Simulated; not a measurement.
**GaGeO4: what a guessed cell relaxes into**

Where does this trial cell of GaGeO4 go when cell and atoms are let free?

Program: an electronic-structure code. Level of theory: DFT PBE, scalar-relativistic, plane waves, PAW. These are calculated values, not measurements.

## 1. The starting structure

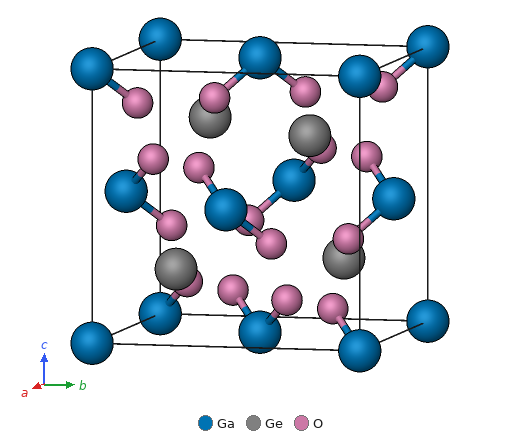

The starting structure, seen slightly off an axis (gallium blue, germanium grey, oxygen pink). Atoms on the faces are drawn again on the opposite ones. The cell drawn here is the conventional one.

Coordinates:

```cif
data_structure
_symmetry_space_group_name_H-M 'F-43m'
_symmetry_Int_Tables_number 216
_cell_length_a 6.8629
_cell_length_b 6.8629
_cell_length_c 6.8629
_cell_angle_alpha 90.000
_cell_angle_beta 90.000
_cell_angle_gamma 90.000
_cell_volume 323.24
loop_
_atom_site_label
_atom_site_type_symbol
_atom_site_symmetry_multiplicity
_atom_site_Wyckoff_symbol
_atom_site_fract_x
_atom_site_fract_y
_atom_site_fract_z
_atom_site_occupancy
Ga1 Ga 4 a 0.00000 0.00000 0.00000 1
Ge1 Ge 4 d 0.25000 0.25000 0.75000 1
O1 O 16 e 0.36468 0.13532 0.36468 1
```

A structure generator made this guess: random cell by space group and Wyckoff sites (F-43m, No. 216). Its size is a rough estimate.

## 2. Probe: one point on a coarse mesh

input.yaml reads:

```yaml
crystal:
  lattice:
    - [0.0, 3.43144049, 3.43144049]
    - [3.43144049, 0.0, 3.43144049]
    - [3.43144049, 3.43144049, 0.0]
  atoms:
    - { symbol: Ga, position: [0.0, 0.0, 0.0] }
    - { symbol: Ge, position: [0.25, 0.25, 0.25] }
    - { symbol: O, position: [0.864681, 0.864681, 0.864681] }
    - { symbol: O, position: [0.864681, 0.864681, 0.40595699] }
    - { symbol: O, position: [0.864681, 0.40595699, 0.864681] }
    - { symbol: O, position: [0.40595699, 0.864681, 0.864681] }
basis:
  ecutwfc: 420
kpoints:
  mp_grid: { grid: [4, 4, 4] }
hamiltonian:
  xc: pbe
scf:
  occupations: { method: gaussian, width: 0.1 }
  lower_state_search: "off"
output:
  forces: true
  stress: true
  eigenvalues: true
```

Started as:

```sh
$ dft run input.yaml --threads 1 --pin off --max-ram 2560MiB --backend cpu --events-out ev --progress --plain --runs-dir out
```

Standard output, cut to the lines that bear on the results:

```text
[...]
SCF converged after 7 iterations
Free energy (F): -10332.149093 eV
[...]
E sigma→0 (E₀):  -10332.139490 eV
Entropy (-TS):   -0.019205 eV (-3.201 meV/atom)
Fermi energy:    5.206083 eV
[...]
--- Forces (eV/Å), atoms counted from 1 ---
  atom   1  Ga    -0.00000000     0.00000000    -0.00000000
  atom   2  Ge     0.00000000    -0.00000000     0.00000000
  atom   3  O     -3.89581806    -3.89581806    -3.89581806
  atom   4  O      3.89581806     3.89581806    -3.89581806
  atom   5  O      3.89581806    -3.89581806     3.89581806
  atom   6  O     -3.89581806     3.89581806     3.89581806
[...]
--- Stress (GPa, compression-positive) ---
       36.742263       0.000000       0.000000
        0.000000      36.742263      -0.000000
        0.000000      -0.000000      36.742263
  P = ⅓ Tr σ = 36.7423 GPa (367.423 kbar)
--- Band table (eV; the first three rows and the last of 8) ---
[...]
```

Wall time 5.2 s (1 thread of Intel Xeon at 2.50GHz (Skylake/Cascade Lake), shared host); peak memory 0.35 GiB.

The probe gives pressure 36.7 GPa, largest force 6.75 eV/Å, gap on this mesh none (metal). A cheap, loose relaxation comes first.

## 3. A loose first relaxation

Edit input.yaml of step 2 so:

```diff
@@ -25 +25,6 @@
   eigenvalues: true
+relax:
+  adjacent_minimum: "off"
+  f_tol: 0.04
+  max_steps: 70
+  cell: { stress_tol: 0.4 }
```

Started as:

```sh
$ dft run input.yaml --threads 1 --pin off --max-ram 2560MiB --backend cpu --events-out ev --progress --plain --runs-dir out
```

Standard output:

```text
Warning: RAYON_NUM_THREADS=1 ignored (pool sized by the plan → 1); use --threads N
Engine: dft, x86_64-unknown-linux-gnu
Pseudopotentials: kind: paw
Pseudopotential: Ga, paw, valence charge 13, recommended cutoff 420 eV (normal), Ga.paw
Pseudopotential: Ge, paw, valence charge 14, recommended cutoff 420 eV (normal), Ge.paw
Pseudopotential: O, paw, valence charge 6, recommended cutoff 420 eV (normal), O.paw
Functional definition: PBE
  parameter kappa = 0.804
  parameter beta = 0.06672455060314922
  exchange = pbe_x(kappa = kappa, mu = beta*pi^2/3)
  correlation = pbe_c(beta = beta)
Crystal: 6 atoms, lattice volume = 80.809 Å³
Basis set: ecut = 420 eV, 1591 PW (Γ), exchange–correlation on 72×72×72 points (8 copies of the dense FFT grid, shifted against one another)
Bands: 32, of which v1, the nominal top of the filled ones, is band 26 counted from 1 (25 counted from 0)
Symmetry: 24 space group operations
Space group: F-43m (ITA 216), of the structure as read, at distance tolerance 4.3e-5 Å
k-points: 8 of 64 (time reversal used)
Non-local potential: Ga, projectors of the file, l = 0: 2, l = 1: 2, l = 2: 3, l = 3: 1
Non-local potential: Ge, projectors of the file, l = 0: 2, l = 1: 2, l = 2: 3, l = 3: 1
Non-local potential: O, projectors of the file, l = 0: 2, l = 1: 2, l = 2: 1
PAW form: soft (Blöchl's): semilocal exchange-correlation on the pseudo side does not see the compensation charge
PAW one-centre angular grid: Ga, 590 points (default); XC on 64 Gauss nodes
PAW one-centre angular grid: Ge, 590 points (default); XC on 64 Gauss nodes
PAW one-centre angular grid: O, 110 points (default); XC on 64 Gauss nodes
Initial density: superposition of atomic densities (neutral atoms: chi_scale 0, normalization atom), corrected by the library's trained network
Initial wavefunctions: pseudopotential atomic-orbital guess
Functional: x = pbe(κ = 0.804, μ = 0.2195149727645171), c = pbe(β = 0.06672455060314922)
SCF iter   1: F=—  HF=-10332.155259 eV  |F-HF|=—  |Δ(HF+E_count)|=         —  Δρ=7.96e-3  dr2=2.63e-2  ethr=1.77e-3  ⟨swp⟩=5.4  Hψ=1107  notcnv=0
preconditioner: auto → LDOS  [metal: Δε(μ)=0.007 eV  Ē_g=16.054 eV  σ=0.100 eV  W_gap=0.04  n_scr=14 (ndim 8)  ℏωp=29.5 eV  f_vac=0.143  D(μ)=4.18/eV (n_scr^D=50)  β→1.0]
SCF iter   2: F=—  HF=-10332.151198 eV  |F-HF|=—  |Δ(HF+E_count)|=   4.06e-3  Δρ=3.58e-3  dr2=9.18e-3  ethr=5.15e-5  ⟨swp⟩=2.0  Hψ=477  notcnv=0  defer=10
SCF iter   3: F=—  HF=-10332.149199 eV  |F-HF|=—  |Δ(HF+E_count)|=   2.00e-3  Δρ=6.77e-4  dr2=4.95e-4  ethr=1.80e-5  ⟨swp⟩=2.2  Hψ=414  notcnv=0  defer=10
SCF iter   4: F=—  HF=-10332.149071 eV  |F-HF|=—  |Δ(HF+E_count)|=   1.28e-4  Δρ=3.06e-4  dr2=4.54e-5  ethr=9.70e-7  ⟨swp⟩=2.0  Hψ=425  notcnv=0  defer=10
SCF iter   5: F=—  HF=-10332.149091 eV  |F-HF|=—  |Δ(HF+E_count)|=   2.04e-5  Δρ=6.72e-5  dr2=2.15e-6  ethr=8.90e-8  ⟨swp⟩=2.0  Hψ=442  notcnv=0  defer=10
SCF iter   6: F=—  HF=-10332.149093 eV  |F-HF|=—  |Δ(HF+E_count)|=   1.42e-6  Δρ=3.68e-5  dr2=7.21e-7  ethr=4.22e-9  ⟨swp⟩=2.0  Hψ=405  notcnv=0  defer=10
SCF iter   7: F=-10332.149093 eV  HF=-10332.149093 eV  |F-HF|=1.03e-8  |Δ(HF+E_count)|=   2.32e-7  Δρ=1.33e-5  dr2=7.40e-8  ethr=1.96e-10  ⟨swp⟩=7.4  Hψ=1123  notcnv=0
SCF 1 converged in 7 iterations: F = -10332.149093 eV  dr2 = 7.40e-8
relax step   1: F+E_penalty+E_count = -10332.14909265 eV  Δ(F+E_penalty+E_count) = +0.000e0 eV  max|allowed force component| = 3.896e0 eV/Å  Δτ_max = 0.0000 Å  P = +36.742 GPa  Ω = 80.809 Å³  (7 SCF iters, dr2 threshold 1.00e-7 eV, accepted)
Crystal: 6 atoms, lattice volume = 92.623 Å³
Basis set: ecut = 420 eV, 1837 PW (Γ), exchange–correlation on 72×72×72 points (8 copies of the dense FFT grid, shifted against one another)
Initial density: handed on by an earlier stage of this run
Initial wavefunctions: those handed on with the density
iter 1 solved again at ethr=5.07e-4 eV; its pass at ethr=3.10e-3 eV (dr2=2.58e-1 eV) is discarded
SCF iter   1: F=—  HF=-10334.114971 eV  |F-HF|=—  |Δ(HF+E_count)|=         —  Δρ=1.96e-2  dr2=2.57e-1  ethr=5.07e-4  ⟨swp⟩=1.2  Hψ=1394  notcnv=0
preconditioner: auto → LDOS  [metal: Δε(μ)=0.074 eV  Ē_g=15.273 eV  σ=0.100 eV  W_gap=0.38  n_scr=14 (ndim 8)  ℏωp=27.6 eV  f_vac=0.174  D(μ)=2.89/eV (n_scr^D=14)  β→1.0]
SCF iter   2: F=—  HF=-10334.074584 eV  |F-HF|=—  |Δ(HF+E_count)|=   4.04e-2  Δρ=1.44e-2  dr2=1.36e-1  ethr=5.04e-4  ⟨swp⟩=2.4  Hψ=481  notcnv=0
SCF iter   3: F=—  HF=-10334.037414 eV  |F-HF|=—  |Δ(HF+E_count)|=   3.72e-2  Δρ=2.34e-3  dr2=7.96e-3  ethr=2.67e-4  ⟨swp⟩=2.0  Hψ=496  notcnv=0  defer=8
SCF iter   4: F=—  HF=-10334.035482 eV  |F-HF|=—  |Δ(HF+E_count)|=   1.93e-3  Δρ=7.52e-4  dr2=3.10e-4  ethr=1.56e-5  ⟨swp⟩=2.0  Hψ=379  notcnv=0  defer=8
SCF iter   5: F=—  HF=-10334.035447 eV  |F-HF|=—  |Δ(HF+E_count)|=   3.48e-5  Δρ=1.69e-4  dr2=1.18e-5  ethr=6.08e-7  ⟨swp⟩=2.0  Hψ=437  notcnv=0  defer=8
SCF iter   6: F=—  HF=-10334.035462 eV  |F-HF|=—  |Δ(HF+E_count)|=   1.55e-5  Δρ=5.20e-5  dr2=1.13e-6  ethr=2.31e-8  ⟨swp⟩=2.0  Hψ=435  notcnv=0  defer=8
SCF iter   7: F=-10334.035464 eV  HF=-10334.035464 eV  |F-HF|=1.12e-7  |Δ(HF+E_count)|=   1.58e-6  Δρ=1.24e-5  dr2=6.12e-8  ethr=1.18e-9  ⟨swp⟩=10.0  Hψ=1162  notcnv=0
SCF 2 converged in 7 iterations: F = -10334.035464 eV  dr2 = 6.12e-8
relax step   2: F+E_penalty+E_count = -10334.03546413 eV  Δ(F+E_penalty+E_count) = -1.886e0 eV  max|allowed force component| = 1.894e0 eV/Å  Δτ_max = 0.0113 Å  P = +11.909 GPa  Ω = 92.623 Å³  energy of the carried Pulay correction = -4.505e-2 eV  (7 SCF iters, dr2 threshold 6.00e-7 eV, accepted)
Crystal: 6 atoms, lattice volume = 96.335 Å³
Basis set: ecut = 420 eV, 1893 PW (Γ), exchange–correlation on 72×72×72 points (8 copies of the dense FFT grid, shifted against one another)
iter 1 solved again at ethr=2.38e-4 eV; its pass at ethr=3.10e-3 eV (dr2=1.21e-1 eV) is discarded
SCF iter   1: F=—  HF=-10334.587958 eV  |F-HF|=—  |Δ(HF+E_count)|=         —  Δρ=1.22e-2  dr2=1.21e-1  ethr=2.38e-4  ⟨swp⟩=1.0  Hψ=1274  notcnv=0
preconditioner: auto → LDOS  [insulator: Δε(μ)=0.111 eV  Ē_g=15.046 eV  σ=0.100 eV  W_gap=0.55  n_scr=26 (ndim 8)  ℏωp=27.0 eV  f_vac=0.168  D(μ)=2.68/eV (n_scr^D=14)  ε∞_Penn≈4.2  β→1.0]
SCF iter   2: F=—  HF=-10334.608533 eV  |F-HF|=—  |Δ(HF+E_count)|=   2.06e-2  Δρ=1.23e-2  dr2=1.96e-1  ethr=2.36e-4  ⟨swp⟩=2.2  Hψ=474  notcnv=0
SCF iter   3: F=—  HF=-10334.565286 eV  |F-HF|=—  |Δ(HF+E_count)|=   4.32e-2  Δρ=2.33e-3  dr2=5.88e-3  ethr=2.36e-4  ⟨swp⟩=2.6  Hψ=445  notcnv=0  defer=7
SCF iter   4: F=—  HF=-10334.564402 eV  |F-HF|=—  |Δ(HF+E_count)|=   8.84e-4  Δρ=6.82e-4  dr2=2.07e-4  ethr=1.15e-5  ⟨swp⟩=2.0  Hψ=444  notcnv=0  defer=7
SCF iter   5: F=—  HF=-10334.564195 eV  |F-HF|=—  |Δ(HF+E_count)|=   2.08e-4  Δρ=1.07e-4  dr2=6.68e-6  ethr=4.06e-7  ⟨swp⟩=2.1  Hψ=454  notcnv=0  defer=7
SCF iter   6: F=—  HF=-10334.564197 eV  |F-HF|=—  |Δ(HF+E_count)|=   2.31e-6  Δρ=3.17e-5  dr2=8.08e-7  ethr=1.18e-9  ⟨swp⟩=10.2  Hψ=1289  notcnv=0
SCF iter   7: F=-10334.564197 eV  HF=-10334.564197 eV  |F-HF|=6.23e-8  |Δ(HF+E_count)|=   2.41e-7  Δρ=1.20e-5  dr2=1.32e-7  ethr=1.18e-9  ⟨swp⟩=5.2  Hψ=987  notcnv=0
SCF 3 converged in 7 iterations: F = -10334.564197 eV  dr2 = 1.32e-7
relax step   3: F+E_penalty+E_count = -10334.56419688 eV  Δ(F+E_penalty+E_count) = -5.287e-1 eV  max|allowed force component| = 5.333e-1 eV/Å  Δτ_max = 0.0437 Å  P = +2.900 GPa  Ω = 96.335 Å³  energy of the carried Pulay correction = -5.798e-2 eV  (7 SCF iters, dr2 threshold 6.00e-7 eV, accepted)
[... 11 lines left out ...]
relax step   4: F+E_penalty+E_count = -10334.61435074 eV  Δ(F+E_penalty+E_count) = -5.015e-2 eV  max|allowed force component| = 8.992e-2 eV/Å  Δτ_max = 0.0192 Å  P = +0.519 GPa  Ω = 97.266 Å³  energy of the carried Pulay correction = -6.114e-2 eV  (6 SCF iters, dr2 threshold 6.00e-7 eV, accepted)
[... 9 lines left out ...]
relax step   5: F+E_penalty+E_count = -10334.61529028 eV  Δ(F+E_penalty+E_count) = -9.395e-4 eV  max|allowed force component| = 5.335e-3 eV/Å  Δτ_max = 0.0038 Å  P = +0.036 GPa  Ω = 97.500 Å³  energy of the carried Pulay correction = -6.192e-2 eV  (5 SCF iters, dr2 threshold 6.00e-7 eV, accepted)
[... 11 lines left out ...]
relax step   6: F+E_penalty+E_count = -10334.76901040 eV  Δ(F+E_penalty+E_count) = -1.537e-1 eV  max|allowed force component| = 6.685e-4 eV/Å  Δτ_max = 0.0000 Å  P = +2.171 GPa  Ω = 97.500 Å³  stress off target by 2.17e0 GPa  SCF on the basis re-selected at this cell (its energy is not comparable with the rows above)  (7 SCF iters)
[... 10 lines left out ...]
relax step   7: F+E_penalty+E_count = -10334.78081277 eV  Δ(F+E_penalty+E_count) = -1.180e-2 eV  max|allowed force component| = 6.260e-3 eV/Å  Δτ_max = 0.0078 Å  P = +0.433 GPa  Ω = 100.199 Å³  energy of the carried Pulay correction = -9.506e-3 eV  (5 SCF iters, dr2 threshold 6.00e-7 eV, accepted)
[... 10 lines left out ...]
relax step   8: F+E_penalty+E_count = -10334.77831919 eV  Δ(F+E_penalty+E_count) = +2.494e-3 eV  max|allowed force component| = 2.624e-3 eV/Å  Δτ_max = 0.0019 Å  P = -0.084 GPa  Ω = 101.037 Å³  energy of the carried Pulay correction = -1.287e-2 eV  (5 SCF iters, dr2 threshold 4.69e-7 eV, accepted)
iter 1 solved again at ethr=5.99e-8 eV; its pass at ethr=3.10e-3 eV (dr2=3.05e-5 eV) is discarded
SCF iter   1: F=—  HF=-10334.781673 eV  |F-HF|=—  |Δ(HF+E_count)|=         —  Δρ=6.42e-4  dr2=2.31e-5  ethr=5.99e-8  ⟨swp⟩=2.8  Hψ=1614  notcnv=0
preconditioner: auto → LDOS  [insulator: Δε(μ)=0.132 eV  Ē_g=14.816 eV  σ=0.100 eV  W_gap=0.63  n_scr=26 (ndim 8)  ℏωp=26.4 eV  f_vac=0.168  D(μ)=2.96/eV (n_scr^D=14)  ε∞_Penn≈4.2  β→1.0]
SCF iter   2: F=—  HF=-10334.791233 eV  |F-HF|=—  |Δ(HF+E_count)|=   9.56e-3  Δρ=1.21e-4  dr2=1.36e-5  ethr=4.54e-8  ⟨swp⟩=2.9  Hψ=508  notcnv=0
SCF iter   3: F=—  HF=-10334.791214 eV  |F-HF|=—  |Δ(HF+E_count)|=   1.93e-5  Δρ=4.12e-5  dr2=2.69e-6  ethr=2.67e-8  ⟨swp⟩=2.1  Hψ=366  notcnv=0
SCF iter   4: F=—  HF=-10334.791240 eV  |F-HF|=—  |Δ(HF+E_count)|=   2.62e-5  Δρ=2.15e-5  dr2=6.73e-7  ethr=5.27e-9  ⟨swp⟩=2.1  Hψ=351  notcnv=0
SCF iter   5: F=—  HF=-10334.791241 eV  |F-HF|=—  |Δ(HF+E_count)|=   1.31e-6  Δρ=1.23e-5  dr2=1.34e-7  ethr=1.32e-9  ⟨swp⟩=2.0  Hψ=337  notcnv=0
SCF iter   6: F=—  HF=-10334.791243 eV  |F-HF|=—  |Δ(HF+E_count)|=   1.25e-6  Δρ=2.37e-6  dr2=5.81e-9  ethr=2.63e-10  ⟨swp⟩=2.0  Hψ=376  notcnv=0
SCF iter   7: F=-10334.791243 eV  HF=-10334.791243 eV  |F-HF|=3.11e-10  |Δ(HF+E_count)|=   3.85e-8  Δρ=4.64e-7  dr2=2.49e-10  ethr=7.53e-12  ⟨swp⟩=5.2  Hψ=879  notcnv=0
SCF 9 converged in 7 iterations: F = -10334.791243 eV  dr2 = 2.49e-10
relax step   9: F+E_penalty+E_count = -10334.79124267 eV  Δ(F+E_penalty+E_count) = -1.292e-2 eV  max|allowed force component| = 2.599e-3 eV/Å  Δτ_max = 0.0000 Å  P = -0.037 GPa  Ω = 101.037 Å³  stress off target by 3.66e-2 GPa  SCF on the basis re-selected at this cell (its energy is not comparable with the rows above)  (7 SCF iters)
basis re-selected at this cell: Δ(F+E_penalty+E_count) = -1.292e-2 eV, ΔP = +0.048 GPa vs the last step (what re-selecting the basis moved, of the pressure what is left beyond the Pulay correction that the steps carried, after the strain that the cell walked since its last selection, with what the two solves' SCF thresholds leave and, on support functions, any second-order correction that the steps lacked; it is no measure of the basis error at this ecutwfc). This SCF's stress stands 3.66e-2 GPa from its target on what of the cell is left free (relax.cell.stress_tol is 4.00e-1 GPa) and its largest allowed force component is 2.60e-3 eV/Å (relax.f_tol is 4.00e-2 eV/Å): within both
SCF converged after 7 iterations
Free energy (F): -10334.791243 eV
Harris-Foulkes:  -10334.791243 eV  (|F-HF|=3.11e-10)
Internal energy: -10334.776433 eV  (E = F + TS)
E sigma→0 (E₀):  -10334.783838 eV
Entropy (-TS):   -0.014810 eV (-2.468 meV/atom)
Fermi energy:    3.015951 eV
--- Per-component energies (eV) ---
  E_band       = -429.741473
  E_kinetic    = 901.283748
  E_local      = -6743.776914  (includes V_loc(G=0)·N_el)
  E_nonlocal   = 1033.756116
  E_hartree    = 2857.943105
  E_xc         = -429.813714
  E_vxc        = -485.379354  (∫ρ·V_xc dr)
  E_paw        = -4631.250767  (= ΣΔE_a)
  E_vpaw       = -851.520957  (= ΣTr[D̂ρ^β])
  E_aug_tail   = 0.009411  (compensation charges beyond the density's cutoff)
  E_ewald      = -3322.927417
  E_smearing   = -0.014810  (= −TS)
  E_closure    = -0.000000  (closes the sum)
  Σ components = -10334.791243   (vs F -10334.791243, Δ=0.00e0)
--- Forces (eV/Å), atoms counted from 1 ---
  atom   1  Ga    -0.00000000     0.00000000     0.00000000
  atom   2  Ge     0.00000000    -0.00000000    -0.00000000
  atom   3  O      0.00259930     0.00259930     0.00259930
  atom   4  O     -0.00259930    -0.00259930     0.00259930
  atom   5  O     -0.00259930     0.00259930    -0.00259930
  atom   6  O      0.00259930    -0.00259930    -0.00259930
  max |Σ_I F_I| component: 1.15e-16 eV/Å
--- Stress (GPa, compression-positive) ---
       -0.036590       0.000000       0.000000
        0.000000      -0.036590      -0.000000
        0.000000      -0.000000      -0.036590
  P = ⅓ Tr σ = -0.0366 GPa (-0.366 kbar)
--- Band table (eV; the first three rows and the last of 8) ---
  k-point 0: bands = ["-23.0188", "-23.0188", "-23.0188", "-23.0125", "-23.0125", "-15.0995", "-13.6895", "-13.6895", "-13.6895", "-9.8627", "-9.8627", "-9.4201", "-9.4201", "-9.4201", "-4.7121", "-3.1867", "-0.6969", "-0.6969", "-0.6969", "1.0260", "1.0260", "3.0995", "3.0995", "3.0995", "3.1523", "3.1523", "3.1523", "4.8229", "4.8229", "4.8229", "9.3601", "11.3731"]
  k-point 1: bands = ["-23.0188", "-23.0187", "-23.0187", "-23.0126", "-23.0126", "-14.9764", "-13.8194", "-13.6904", "-13.6904", "-9.8622", "-9.8622", "-9.5617", "-9.4318", "-9.4318", "-4.6683", "-2.9007", "-0.4719", "-0.4719", "-0.3057", "0.9717", "0.9717", "2.3255", "2.6343", "2.6343", "3.1039", "3.2011", "3.2011", "4.4447", "5.0527", "5.0527", "10.1294", "11.1552"]
  k-point 2: bands = ["-23.0188", "-23.0187", "-23.0187", "-23.0126", "-23.0126", "-14.8146", "-13.9883", "-13.6912", "-13.6912", "-9.8616", "-9.8616", "-9.6937", "-9.4435", "-9.4435", "-4.6585", "-2.5054", "-0.2350", "-0.2350", "0.3122", "1.0922", "1.0922", "1.2345", "2.0060", "2.0060", "3.1087", "3.2427", "3.2427", "4.1843", "5.2772", "5.2772", "10.1880", "12.0141"]
  k-point 7: bands = ["-23.0188", "-23.0186", "-23.0186", "-23.0127", "-23.0125", "-14.6680", "-14.1251", "-13.6981", "-13.6976", "-9.8635", "-9.8594", "-9.7253", "-9.4931", "-9.4686", "-4.7271", "-1.3697", "-1.2506", "0.2035", "0.8376", "0.9421", "1.0638", "1.1711", "1.3190", "2.5132", "2.6006", "2.7056", "2.9678", "4.8530", "5.1819", "5.3334", "10.9785", "11.0608"]
--- Relaxed structure (7 steps of the walk, 7 accepted, 2 SCFs on fresh bases) ---
  F+E_penalty+E_count = -10334.79124267 eV   max|allowed force component| = 2.599e-3 eV/Å   (the final SCF, on the basis selected at the relaxed cell)
  cell:  # Å, volume = 101.0370 Å³
    - [-1.0456322987573713e-32, 3.696721843134882, 3.696721843134882]
    - [3.696721843134882, 8.300053336461789e-33, 3.696721843134882]
    - [3.696721843134882, 3.696721843134882, -1.4170537411796213e-32]
  atoms:
    - { symbol: Ga, position: [-5.21449824135143e-17, -5.315605836312332e-17, -5.3745852667061923e-17] }
    - { symbol: Ge, position: [0.24999999999999992, 0.24999999999999992, 0.24999999999999992] }
    - { symbol: O, position: [0.8589359347107678, 0.8589359347107678, 0.8589359347107678] }
    - { symbol: O, position: [0.8589359347107678, 0.8589359347107678, 0.4231921958676962] }
    - { symbol: O, position: [0.8589359347107678, 0.4231921958676962, 0.8589359347107678] }
    - { symbol: O, position: [0.4231921958676962, 0.8589359347107678, 0.8589359347107678] }
```

Run time: 44 s. Hardware: 1 thread of Intel Xeon at 2.50GHz (Skylake/Cascade Lake), shared host; peak memory 0.39 GiB.

Step by step:

```
step  E - E(step 1) (eV/cell)  largest force component (eV/Å)  pressure (GPa)  volume (Å³)
   1                   0.0000                          3.8958           36.74        80.81
   2                  -1.8864                          1.8943           11.91        92.62
   3                  -2.4151                          0.5333            2.90        96.33
   4                  -2.4653                          0.0899            0.52        97.27
   5                  -2.4662                          0.0053            0.04        97.50
   6                  -2.6199                          0.0007            2.17        97.50
   7                  -2.6317                          0.0063            0.43       100.20
   8                  -2.6292                          0.0026           -0.08       101.04
   9                  -2.6421                          0.0026           -0.04       101.04
```

Step 1 is the start. Steps 6, 9 each repeat the geometry before them on a plane-wave basis chosen anew, so the energy can jump there without any move. The walk judges its steps with a correction for the finite basis (Pulay term) that this column leaves out, so accepted steps can climb here and lower ones be refused.

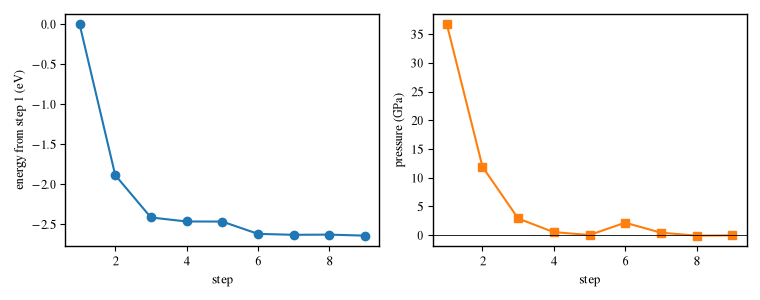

Energy and pressure along the relaxation.

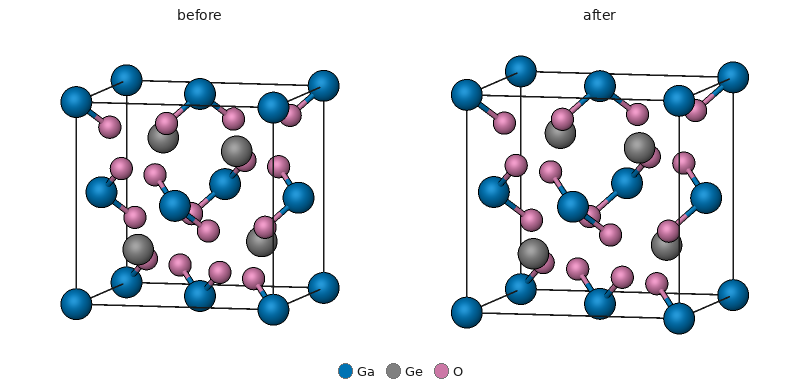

Before and after, at one scale.

Lengths and angles in the start's conventional setting:

|  | before | after | change |
| --- | --- | --- | --- |
| a (Å) | 6.863 | 7.393 | +7.7 % |
| b (Å) | 6.863 | 7.393 | +7.7 % |
| c (Å) | 6.863 | 7.393 | +7.7 % |
| volume (Å³/atom) | 13.47 | 16.84 | +25.0 % |
| shortest distance (Å) | 1.609 | 1.806 | +12.3 % |
| space group (0.01 Å) | F-43m | F-43m | same |

Forces and stress were held to the start's 24 operations: a distortion of lower symmetry was not tested.

(Continued in part 2 of 2.)
